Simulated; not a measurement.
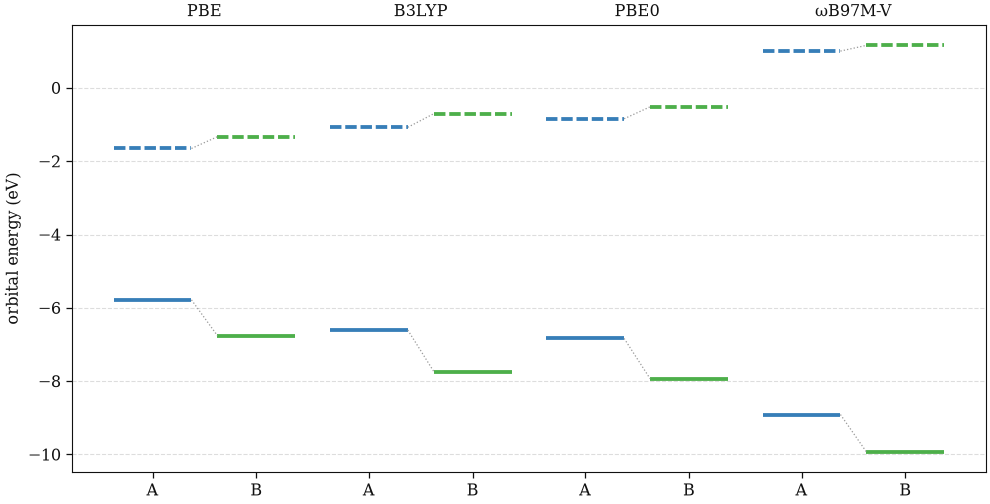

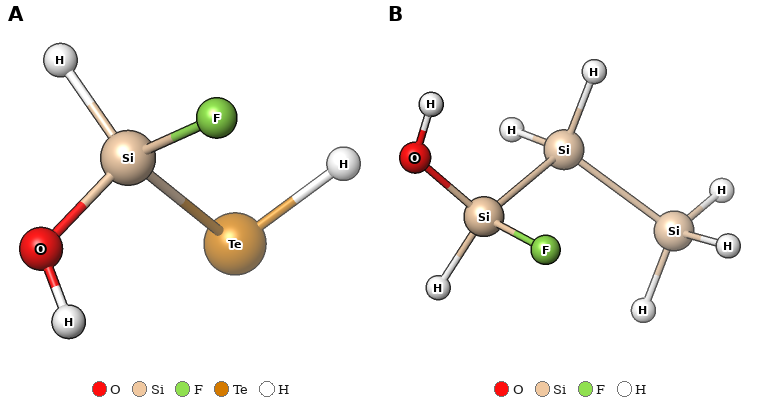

One change: A, SiH₃TeOF (SMILES O[Si@@H](F)[TeH]), becomes B, Si₃H₇OF (SMILES O[Si@H](F)[SiH2][SiH3]). TeH on Si is replaced by Si₂H₅. HOMO (solid) and LUMO (dashed) computed in def2-TZVPP at PBE0-D4/def2-TZVP geometries, both minima by their frequencies, gas phase. Empty levels above zero depend strongly on the basis.

What does the change do to HOMO and LUMO?

PBE: the HOMO falls by 0.98 eV, the LUMO rises by 0.32 eV, and the separation goes from 4.13 to 5.43 eV. B3LYP: the HOMO falls by 1.13 eV, the LUMO rises by 0.37 eV, and the separation goes from 5.53 to 7.03 eV. PBE0: the HOMO falls by 1.10 eV, the LUMO rises by 0.33 eV, and the separation goes from 5.99 to 7.42 eV. ωB97M-V: the HOMO falls by 1.02 eV, the LUMO rises by 0.16 eV, and the separation goes from 9.91 to 11.09 eV.

Do the functionals agree on the effect?

They agree on the direction for both levels; the HOMO shift lies between −1.13 and −0.98 eV and the LUMO shift between 0.16 and 0.37 eV, while the separations themselves differ by up to 5.8 eV between functionals.

Known limits of this run: core potentials past krypton; spin-orbit coupling is left out, and with Te it can shift these values; one conformer of each flexible molecule.
